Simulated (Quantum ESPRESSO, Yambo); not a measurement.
# Quasiparticle gap of MoS2 (2H monolayer) in Yambo, part 2 of 3

How does a plane-wave GW calculation on MoS2 (2H monolayer) run from the first input to the gap?

Quantum ESPRESSO 7.5 and Yambo 5.3.0; PBE and many-body steps on it, plane waves. Known limits of the many-body steps: not at the basis limit; no spin-orbit coupling.

So far. Step 3 (Ground state): The gap is indirect, with the least direct gap 0.018 eV higher.

## Step 4: Bands along the symmetry lines

Level of this step: DFT, PBE, plane waves, norm-conserving pseudopotentials (Quantum ESPRESSO).

The cheap functional maps the bands first; the places of the edges decide which points the dearer methods must see.

File pw.in:

```
&control
  calculation = 'bands'
  prefix = 'x'
  outdir = 'o'
  pseudo_dir = 'pseudo'
/
&system
  ibrav = 0
  nat = 3
  ntyp = 2
  ecutwfc = 72.0
  nbnd = 19
  force_symmorphic = .true.
/
&electrons
  conv_thr = 1e-9
  electron_maxstep = 80
  diago_full_acc = .true.
  diago_thr_init = 5e-6
/
ATOMIC_SPECIES
  Mo 95.95 Mo.upf
  S 32.06 S.upf
CELL_PARAMETERS angstrom
  3.1851871491 0.0000000002 0.0000000000
  -1.5925935747 2.7584529868 0.0000000000
  0.0000000000 0.0000000000 16.0000000000
ATOMIC_POSITIONS crystal
  Mo 0.3333333333 0.6666666667 0.5000000000
  S 0.6666666667 0.3333333333 0.5976878827
  S 0.6666666667 0.3333333333 0.4023121173
K_POINTS crystal
  25
  0.00000000 0.00000000 0.00000000 1
  0.06250000 0.00000000 0.00000000 1
  0.12500000 0.00000000 0.00000000 1
  0.18750000 0.00000000 0.00000000 1
  0.25000000 0.00000000 0.00000000 1
  0.31250000 0.00000000 0.00000000 1
  0.37500000 0.00000000 0.00000000 1
  0.43750000 0.00000000 0.00000000 1
  0.50000000 0.00000000 0.00000000 1
  0.47916667 0.04166667 0.00000000 1
  0.45833333 0.08333333 0.00000000 1
  0.43750000 0.12500000 0.00000000 1
  0.41666666 0.16666666 0.00000000 1
  0.39583333 0.20833333 0.00000000 1
  0.37500000 0.25000000 0.00000000 1
  0.35416666 0.29166666 0.00000000 1
  0.33333333 0.33333333 0.00000000 1
  0.29166666 0.29166666 0.00000000 1
  0.25000000 0.25000000 0.00000000 1
  0.20833333 0.20833333 0.00000000 1
  0.16666666 0.16666666 0.00000000 1
  0.12500000 0.12500000 0.00000000 1
  0.08333333 0.08333333 0.00000000 1
  0.04166667 0.04166667 0.00000000 1
  0.00000000 0.00000000 0.00000000 1
```

Run with:

```
$ OMP_NUM_THREADS=1 mpirun -n 8 pw.x -nk 8 -in pw.in > pw.out
```

What it wrote:

```text
[banner, memory and clock lines left out]
Program PWSCF v.7.5 starts

     Atomic positions and unit cell read from directory:
     o/x.save/

     Message from routine setup:
     using ibrav=0 with symmetry is DISCOURAGED, use correct ibrav instead

     G-vector sticks info

     bravais-lattice index     =            0
     lattice parameter (alat)  =       6.0191  a.u.
     unit-cell volume          =     948.6743 (a.u.)^3
     number of atoms/cell      =            3
     number of atomic types    =            2
     number of electrons       =        26.00
     number of Kohn-Sham states=           19
     kinetic-energy cutoff     =      72.0000  Ry
     charge density cutoff     =     288.0000  Ry
     Exchange-correlation= PBE
                           (   1   4   3   4   0   0   0)

     celldm(1)=   6.019131  celldm(2)=   0.000000  celldm(3)=   0.000000
     celldm(4)=   0.000000  celldm(5)=   0.000000  celldm(6)=   0.000000

     crystal axes: (cart. coord. in units of alat)
               a(1) = (   1.000000   0.000000   0.000000 )
               a(2) = (  -0.500000   0.866025   0.000000 )
               a(3) = (   0.000000   0.000000   5.023253 )

     reciprocal axes: (cart. coord. in units 2 pi/alat)
               b(1) = (  1.000000  0.577350 -0.000000 )
               b(2) = ( -0.000000  1.154701  0.000000 )
               b(3) = (  0.000000 -0.000000  0.199074 )
     Pseudo is Norm-conserving + core correction, Zval = 14.0
     Generated using ONCVPSP code by D. R. Hamann
     Using radial grid of 1640 points,  6 beta functions with:
     Pseudo is Norm-conserving + core correction, Zval =  6.0
     Generated using ONCVPSP code by D. R. Hamann
     Using radial grid of 1146 points,  6 beta functions with:
     Mo               14.00    95.95000     Mo( 1.00)
     S                 6.00    32.06000     S ( 1.00)

     12 Sym. Ops. (no inversion) found

   Cartesian axes

     site n.     atom                  positions (alat units)
         1        Mo     tau(   1) = (  -0.0000000   0.5773503   2.5116264  )
         2        S      tau(   2) = (   0.5000000   0.2886751   3.0023373  )
         3        S      tau(   3) = (   0.5000000   0.2886751   2.0209154  )

     number of k points=    25
                       cart. coord. in units 2pi/alat
        k(    1) = (   0.0000000   0.0000000   0.0000000), wk =   0.0800000
        k(    2) = (   0.0625000   0.0360844   0.0000000), wk =   0.0800000
        k(    3) = (   0.1250000   0.0721688   0.0000000), wk =   0.0800000
[...]
[... 13 further rows ...]
        k(   24) = (   0.0416667   0.0721688   0.0000000), wk =   0.0800000
        k(   25) = (   0.0000000   0.0000000   0.0000000), wk =   0.0800000

     Dense  grid:    78259 G-vectors     FFT dimensions: (  36,  36, 180)

     The potential is recalculated from file :
     o/x.save/charge-density

     Starting wfcs are   18 randomized atomic wfcs +    1 random wfcs

     Band Structure Calculation

     End of band structure calculation

          k = 0.0000 0.0000 0.0000 (  9735 PWs)   bands (ev):

   -60.6250 -34.7610 -34.5547 -34.5547 -13.8097 -12.5097  -5.3277  -2.3418
    -2.3418  -1.4985  -1.2395  -1.2395   0.2653   3.0177   3.0177   3.2627
     3.2627   5.6114   6.0381

          k = 0.0625 0.0361 0.0000 (  9744 PWs)   bands (ev):

   -60.6236 -34.7582 -34.5691 -34.5580 -13.7522 -12.4859  -5.2611  -2.4737
[...]
3.1963   5.7183   6.1137

          k = 0.1250 0.0722 0.0000 (  9746 PWs)   bands (ev):

[...]
3.3858   5.9766   6.3355

[...]
k = 0.0417 0.0722 0.0000 (  9735 PWs)   bands (ev):

[...]
3.1734   5.7506   6.1387

          k = 0.0000 0.0000 0.0000 (  9735 PWs)   bands (ev):

   -60.6250 -34.7610 -34.5547 -34.5547 -13.8097 -12.5097  -5.3277  -2.3418
    -2.3418  -1.4985  -1.2395  -1.2395   0.2653   3.0177   3.0177   3.2627
     3.2627   5.6114   6.0381

     XML data file, pseudopotentials, collected wavefunctions
```

The job ended after 4.9 s (8 MPI ranks of Arm Neoverse V2, shared host; peak memory 0.68 GiB; 38 s of CPU time).

This step gave:

```yaml
gap: 1.657 eV
k_of_the_valence_top: 0, 0, 0
k_of_the_conduction_bottom: 0.3333, 0.3333, 0
least_direct_gap: 1.676 eV
```

The gap is 1.657 eV, as in the run before at this level.

Electronic bands along the path, in eV, zero at the top of the highest filled band:

```csv
point,band 10,band 11,band 12,band 13,band 14,band 15,band 16,band 17
Γ,-1.76,-1.50,-1.50,0.00,2.75,2.75,3.00,3.00
M,-3.16,-1.86,-0.98,-0.63,2.23,2.74,3.86,4.29
K,-3.55,-2.86,-2.15,-0.02,1.66,3.06,3.53,4.84
Γ,-1.76,-1.50,-1.50,0.00,2.75,2.75,3.00,3.00
```

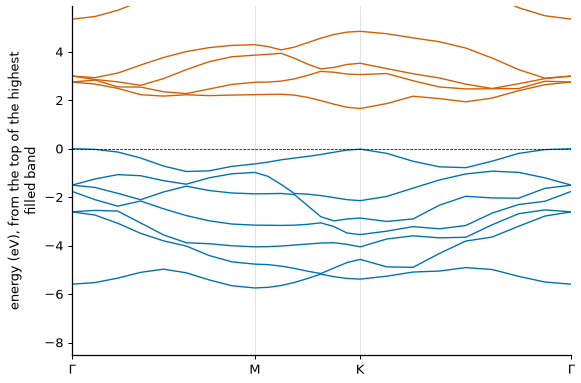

Electronic bands along the path; lines of filled and empty bands in two colours.

## Step 5: Empty states on the mesh, 6×6×1 mesh, 65 bands

The sums over transitions need many empty states on a uniform mesh; this step solves for them.

File pw.in:

```
&control
  calculation = 'nscf'
  prefix = 'x'
  outdir = 'o'
  pseudo_dir = 'pseudo'
/
&system
  ibrav = 0
  nat = 3
  ntyp = 2
  ecutwfc = 72.0
  nbnd = 65
  force_symmorphic = .true.
/
&electrons
  conv_thr = 1e-9
  electron_maxstep = 80
  diago_full_acc = .true.
  diago_thr_init = 5e-6
/
ATOMIC_SPECIES
  Mo 95.95 Mo.upf
  S 32.06 S.upf
CELL_PARAMETERS angstrom
  3.1851871491 0.0000000002 0.0000000000
  -1.5925935747 2.7584529868 0.0000000000
  0.0000000000 0.0000000000 16.0000000000
ATOMIC_POSITIONS crystal
  Mo 0.3333333333 0.6666666667 0.5000000000
  S 0.6666666667 0.3333333333 0.5976878827
  S 0.6666666667 0.3333333333 0.4023121173
K_POINTS automatic
  6 6 1 0 0 0
```

Run with:

```
$ OMP_NUM_THREADS=1 mpirun -n 8 pw.x -nk 4 -in pw.in > pw.out
```

What it wrote:

```text
[banner, memory and clock lines left out]
Program PWSCF v.7.5 starts

     Atomic positions and unit cell read from directory:
     o/x.save/

     Message from routine setup:
     using ibrav=0 with symmetry is DISCOURAGED, use correct ibrav instead

     bravais-lattice index     =            0
     lattice parameter (alat)  =       6.0191  a.u.
     unit-cell volume          =     948.6743 (a.u.)^3
     number of atoms/cell      =            3
     number of atomic types    =            2
     number of electrons       =        26.00
     number of Kohn-Sham states=           65
     kinetic-energy cutoff     =      72.0000  Ry
     charge density cutoff     =     288.0000  Ry
     Exchange-correlation= PBE
                           (   1   4   3   4   0   0   0)

     celldm(1)=   6.019131  celldm(2)=   0.000000  celldm(3)=   0.000000
     celldm(4)=   0.000000  celldm(5)=   0.000000  celldm(6)=   0.000000

     crystal axes: (cart. coord. in units of alat)
               a(1) = (   1.000000   0.000000   0.000000 )
               a(2) = (  -0.500000   0.866025   0.000000 )
               a(3) = (   0.000000   0.000000   5.023253 )

     reciprocal axes: (cart. coord. in units 2 pi/alat)
               b(1) = (  1.000000  0.577350 -0.000000 )
               b(2) = ( -0.000000  1.154701  0.000000 )
               b(3) = (  0.000000 -0.000000  0.199074 )
     Pseudo is Norm-conserving + core correction, Zval = 14.0
     Generated using ONCVPSP code by D. R. Hamann
     Using radial grid of 1640 points,  6 beta functions with:
     Pseudo is Norm-conserving + core correction, Zval =  6.0
     Generated using ONCVPSP code by D. R. Hamann
     Using radial grid of 1146 points,  6 beta functions with:
     Mo               14.00    95.95000     Mo( 1.00)
     S                 6.00    32.06000     S ( 1.00)

     12 Sym. Ops. (no inversion) found

   Cartesian axes

     site n.     atom                  positions (alat units)
         1        Mo     tau(   1) = (  -0.0000000   0.5773503   2.5116264  )
         2        S      tau(   2) = (   0.5000000   0.2886751   3.0023373  )
         3        S      tau(   3) = (   0.5000000   0.2886751   2.0209154  )

     number of k points=     7
                       cart. coord. in units 2pi/alat
        k(    1) = (   0.0000000   0.0000000   0.0000000), wk =   0.0555556
        k(    2) = (  -0.0000000   0.1924501   0.0000000), wk =   0.3333333
        k(    3) = (  -0.0000000   0.3849002   0.0000000), wk =   0.3333333
        k(    4) = (   0.0000000  -0.5773503   0.0000000), wk =   0.1666667
        k(    5) = (   0.1666667   0.2886751   0.0000000), wk =   0.3333333
        k(    6) = (   0.1666667   0.4811252   0.0000000), wk =   0.6666667
        k(    7) = (   0.3333333   0.5773503   0.0000000), wk =   0.1111111

     Dense  grid:    78259 G-vectors     FFT dimensions: (  36,  36, 180)

     The potential is recalculated from file :
     o/x.save/charge-density

     Starting wfcs are   18 randomized atomic wfcs +   47 random wfcs

     Band Structure Calculation

     End of band structure calculation

          k = 0.0000 0.0000 0.0000 (  9735 PWs)   bands (ev):

   -60.6250 -34.7610 -34.5547 -34.5547 -13.8097 -12.5097  -5.3277  -2.3418
    -2.3418  -1.4986  -1.2395  -1.2395   0.2653   3.0177   3.0177   3.2627
     3.2627   5.6114   6.0380   6.4922   7.3931   9.1858   9.2855  10.7982
[...]
27.8811

          k =-0.0000 0.1925 0.0000 (  9742 PWs)   bands (ev):

[...]
29.4691

          k =-0.0000 0.3849 0.0000 (  9806 PWs)   bands (ev):

[...]
22.4930  23.7089  23.8251  23.9900  24.4341  24.8247  24.8695  25.9108
    26.1224  26.7360  26.7833  27.2192  27.3668  28.0212  28.6856  28.8619
    28.9903

          k = 0.0000-0.5774 0.0000 (  9802 PWs)   bands (ev):

     [... further k-points ...]

     highest occupied, lowest unoccupied level (ev):     0.2653    1.9226

     XML data file, pseudopotentials, collected wavefunctions
```

Elapsed: 6.8 s, on 8 MPI ranks; peak memory 0.64 GiB.

Numbers from this step:

| Property | Result |
| --- | --- |
| gap | 1.657 eV |
| k of the valence top | 0, 0, 0 |
| k of the conduction bottom | 0.3333, 0.3333, 0 |
| least direct gap | 1.676 eV |
| k points computed | 7 |
| lowest point of the top converged band, above the valence top | 27.62 eV |

On this mesh the gap is 1.657 eV.

## Step 6: Conversion and set-up

This step: Yambo 5.3.0; conversion and set-up on PBE, plane waves, norm-conserving pseudopotentials.

The states are converted to the many-body program's format and the q mesh is built.

Run with:

```
$ (cd o/x.save; p2y > p2y.log; mv SAVE ../..); yambo > setup.log
```

What it wrote:

```text
 Yambo, version 5.3.0

 [02] CORE Variables Setup
 =========================

  [02.01] Unit cells
  ==================

  Cell kind             :  HCP
  Atoms in the cell     :  Mo  S
  number of Mo atoms    :  1
  number of S  atoms    :  2

  List of atomic masses
  Mass of Mo    :  95.95000
  Mass of S     :  32.06000

  List of atomic coordinates    : [cc]
  Mo1       : -0.48993E-09   3.4751       15.118      order 1
  S1       :   3.00957   1.73757  18.07146  order 2
  S2       :   3.00957   1.73757  12.16416  order 3

  Alat factors          :   6.01913   5.21272  30.23562 [a.u.]
  Direct lattice volume :  948.6743 [a.u.]
  Direct lattice vectors:  A[ 1 ]  A[ 2 ]  A[ 3 ]
   A[ 1 ]:   1.0000      0.72504E-10   0.0000      [iru]
    6.0191      0.37795E-09   0.0000      [cc]
   A[ 2 ]: -0.500000  1.000000  0.000000  [iru]
  -3.009566  5.212721  0.000000  [cc]
   A[ 3 ]:  0.000000  0.000000  1.000000  [iru]
    0.00000   0.00000  30.23562  [cc]

  Recip. lattice volume :  0.261470 [a.u.]
  Recip. lattice vectors:  B[ 1 ]  B[ 2 ]  B[ 3 ]
   B[ 1 ]:  1.000000  0.500000  0.000000  [iku]
   1.043869  0.602678 -0.000000  [cc]
   B[ 2 ]: -0.72504E-10   1.0000       0.0000      [iku]
  -0.75685E-10   1.2054       0.0000      [cc]
   B[ 3 ]:  0.000000  0.000000  1.000000  [iku]
   0.000000 -0.000000  0.207807  [cc]

  [02.02] Symmetries
  ==================

  Inversion symmetry    : yes
  Spatial inversion     : no
  Inversion index       :  13
  K-space Time-reversal : yes
  Magnetic symmetries   : no
  Time-reversal derived K-space symmetries:  13  24
  Group table correct   : yes
  Symmetries units      :  [cc]

   [S  1]:   1.0000     -0.22140E-25   0.0000     -0.69641E-16   1.0000       0.0000       0.0000       0.0000       1.0000
   [S  2]:  -1.0000     -0.12558E-09   0.0000     -0.10876E-09   1.0000       0.0000       0.0000       0.0000      -1.0000
   [S  3]: -0.500000  0.866025  0.000000 -0.866025 -0.500000  0.000000  0.000000  0.000000  1.000000
[...]
[S  9]: -0.500000 -0.866025  0.000000  0.866025 -0.500000  0.000000  0.000000  0.000000 -1.000000
   [S 10]: -0.500000  0.866025  0.000000 -0.866025 -0.500000  0.000000  0.000000  0.000000 -1.000000
     [... 12 further rows ...]
   [S*23]: -0.500000 -0.866025 -0.000000 -0.866025  0.500000 -0.000000 -0.000000 -0.000000 -1.000000
   [S*24]: -0.500000  0.866025 -0.000000  0.866025  0.500000 -0.000000 -0.000000 -0.000000 -1.000000

  [02.03] Reciprocal space
  ========================

  nG shells         :   3782
  nG charge         :   78259
  nG WFs            :  12091
  nC WFs            :   9806
  G-vecs. in first 80 shells:  [ Number ]
    1   3   5   7   9  11  17  29  31
    43   55   57   69   81   83   95   97  109
   121  123  129  141  153  165  177  189  191
[...]
767   779   791   803   815   839   851   863
  ...
  Shell energy in first 80 shells:  [ mHa ]
[...]
K/Q-points units:
  rlu = crystal or reduced units; cc = cartesian coordinates; iku = interal k-units

  K [1]          [rlu]:  0.000000  0.000000  0.000000
         WF components:   9735
  K [2]          [rlu]: -0.39630E-26  0.16667       0.0000
         WF components:   9742
  K [3]          [rlu]:  0.49987E-26  0.33333       0.0000
         WF components:   9806
  K [4]          [rlu]:  0.41798E-27 -0.50000       0.0000
         WF components:   9802
  K [5]          [rlu]:  0.166667  0.166667  0.000000
         WF components:   9798
  K [6]          [rlu]:  0.166667  0.333333  0.000000
         WF components:   9798
  K [7]          [rlu]:  0.333333  0.333333  0.000000
         WF components:   9804

  [02.05] Energies & Occupations
  ==============================

  [X] === General ===
  [X] Electronic Temperature                        :  0.000000  0.000000 [eV K]
  [X] Bosonic    Temperature                        :  0.000000  0.000000 [eV K]
  [X] Finite Temperature mode                       : no
  [X] El. density                                   :  0.18495E+24 [cm-3]
  [X] Fermi Level                                   :  0.265298 [eV]

  [X] === Gaps and Widths ===
  [X] Conduction Band Min                           :  1.657324 [eV]
  [X] Valence Band Max                              :  0.000000 [eV]
  [X] Filled Bands                                  :  13
  [X] Empty Bands                                   :   14   65
  [X] Direct Gap                                    :  1.675645 [eV]
  [X] Direct Gap localized at k                     :   7
  [X] Indirect Gap                                  :  1.657324 [eV]
  [X] Indirect Gap between kpts                     :   1   7
  [X] Last valence band width                       :  0.962497 [eV]
  [X] 1st conduction band width                     :  1.095037 [eV]

  E @ K [1]:  [eV]
  -60.89029 -35.02629 -34.82001 -34.82001 -14.07504 -12.77495  -5.59297  -2.60712
[...]
occ @ K [1]
[...]
E @ K [2]:  [eV]
[...]
occ @ K [2]
[...]
E @ K [3]:  [eV]
[...]
occ @ K [3]
[...]
E @ K [4]:  [eV]
[...]
occ @ K [4]
[...]
E @ K [5]:  [eV]
[...]
occ @ K [5]
[...]
E @ K [6]:  [eV]
[...]
occ @ K [6]
[...]
E @ K [7]:  [eV]
[...]
occ @ K [7]
[...]
0.000000  0.000000  0.000000  0.000000  0.000000  0.000000  0.000000  0.000000
   0.000000  0.000000  0.000000  0.000000  0.000000  0.000000  0.000000  0.000000

 [03] Transferred momenta grid and indexing
 ==========================================

 IBZ Q-points                                      :   7
 BZ  Q-points                                      :   36

 K/Q-points units:
 rlu = crystal or reduced units; cc = cartesian coordinates; iku = interal k-units

 Q [1]          [rlu]:  0.000000  0.000000  0.000000
 Q [2]          [rlu]: -0.13403E-16  0.16667       0.0000
 Q [3]          [rlu]: -0.26805E-16  0.33333       0.0000
 Q [4]          [rlu]:  0.40208E-16 -0.50000       0.0000
 Q [5]          [rlu]:  0.166667  0.166667  0.000000
 Q [6]          [rlu]:  0.166667  0.333333  0.000000
 Q [7]          [rlu]:  0.333333  0.333333  0.000000

  [03.01] X indexes
  =================

   [03.01.01] Sigma indexes
   ========================

 [06] Game Over & Game summary
```

(Continued in part 3 of 3.)

[Paths, hosts, dates, memory and timing lines, banners, echoed tables and standing remarks are left out of the program output.]

[Logs are printed without paths, hosts, clocks, repeated set-up lines and the standing remarks that a program may print on its own settings, such as how far it seeks lower states.]

[Runs of the session that timed out or met a known fault of the program may be left out.]

[Hosts, paths, dates, database ids (printed as entryN), source tags and the programs' standing remarks are cut or masked in the printed files.]
